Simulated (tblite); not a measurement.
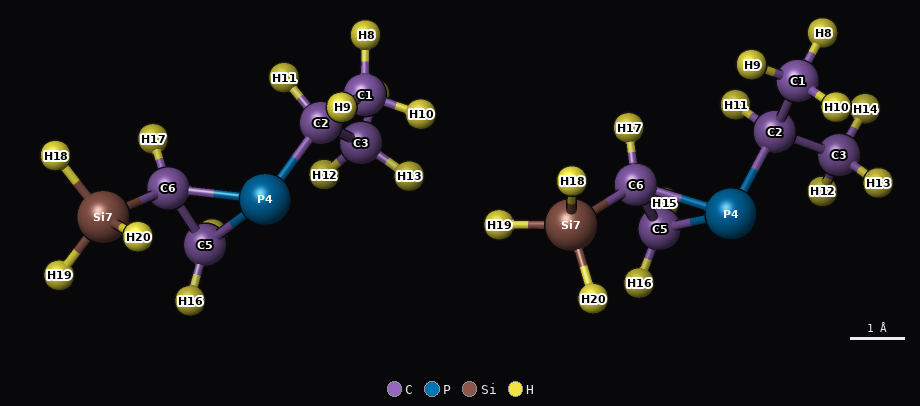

Two geometries of C5H13PSi, drawn at one scale. One is the start of a relaxation, the other its converged end. Style: ball-and-stick. Shown from a free direction.

The calculation used tblite 0.8.0, GFN2-xTB geometry optimisation, gas phase. 

Question: Which geometry has the lower energy?

Answer: The right one is the relaxed one. Over 202 geometry steps the energy falls by 0.748 eV. The atom that moves furthest after the best rigid fit is H18 (1.64 Å). By element the largest moves are H 1.64 Å, C 0.63 Å, P 0.30 Å, Si 0.28 Å. Some distances before and after: C2–C3 1.482 → 1.526 Å, C2–P4 1.853 → 1.889 Å, C1–C2 1.492 → 1.525 Å, C2–H11 1.129 → 1.097 Å. Bond angles that change, for instance: C2–P4–C5 119.2° → 99.5°, C2–P4–C6 113.3° → 99.5°, C1–C2–C3 116.1° → 111.0°. Among other motions, torsion angles change about C2–P4 by about 40°, C6–Si7 by about 35°, C1–C2 by about 35°.
